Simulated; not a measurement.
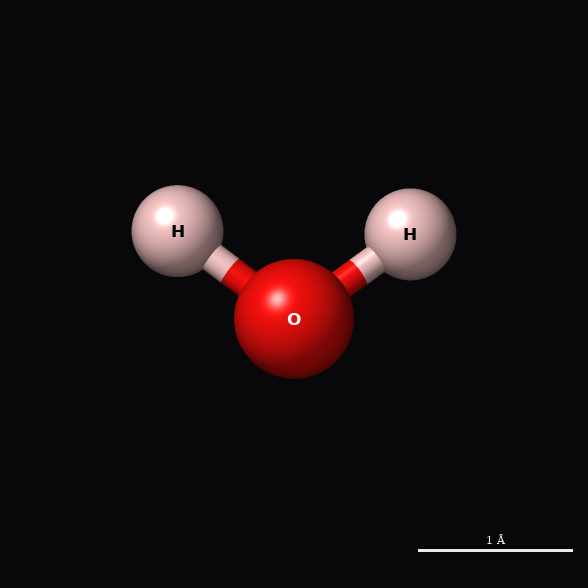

Every bond is drawn as one stick, whatever its order.

Computed geometry: PBE0-D4/def2-TZVP optimisation.

Identify the structure.

It has 3 atoms: 2 hydrogen and 1 oxygen (H₂O). The point group is C2v. Coordination: 1 O bent.

The parts below concern this one geometry. Atoms keep their numbers from picture to picture.

## Geometry

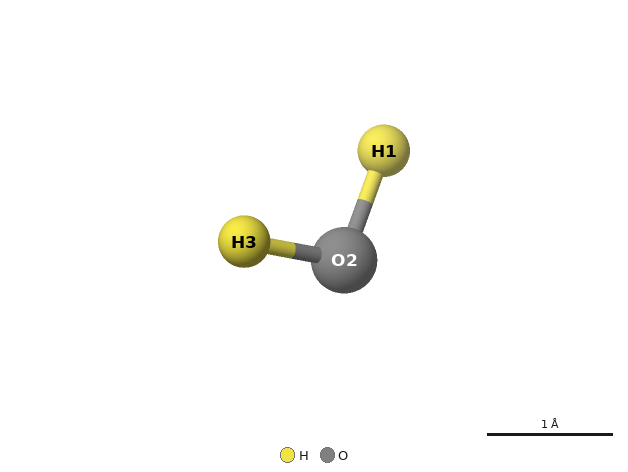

The atoms are numbered.

What are the angles H1–O2–H3?

```tsv
angle	degrees
H1–O2–H3	105.1
```

## Charges

The questions are on Mulliken charges. Method: RKS PBE0-D4/def2-TZVP.

Give the Mulliken charges atom by atom.

```csv
atom,value (e)
H1,0.32
O2,−0.65
H3,0.32
```

## Electronic properties

Properties computed with RKS PBE0-D4/def2-TZVPP.

Computed properties:

- HOMO energy (Kohn–Sham orbital): −8.90 eV
- LUMO energy (Kohn–Sham orbital): 0.85 eV
- HOMO–LUMO gap: 9.75 eV

## Dipole moment

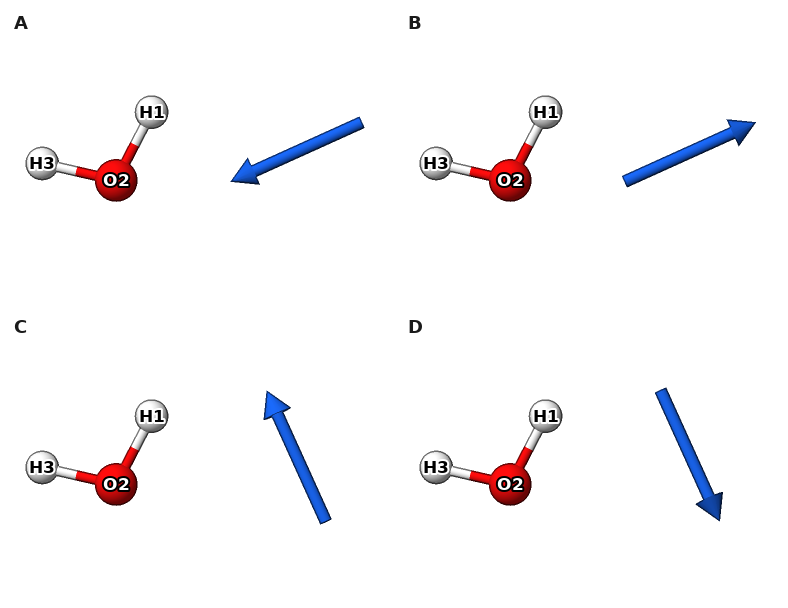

The same molecule four times, each with an arrow. Properties computed with RKS PBE0-D4/def2-TZVP.

Which arrow points along the dipole moment, from the negative to the positive end?

Answer. C. The dipole moment is 2.07 D; it points from the side of O2 to the side of H1, H3 (the outermost atoms at the two ends).

Mulliken values depend strongly on the basis set and can even reverse the polarity of a bond.

Wall time of the runs with 3 atoms in the input: PBE0-D4/def2-TZVPP, 0.2 s; PBE0-D4/def2-TZVP vibrational analysis, 0.65 s; PBE0-D4/def2-TZVP relaxation, 0.7 s. They ran on 4 threads of Arm Neoverse V1. Launch command: `dft run in.yaml --threads 4 --pin off --events-out ev --progress --plain --max-ram 9574MiB`. This isn't a like-for-like benchmark. The hosts were shared, and the program was a development build.
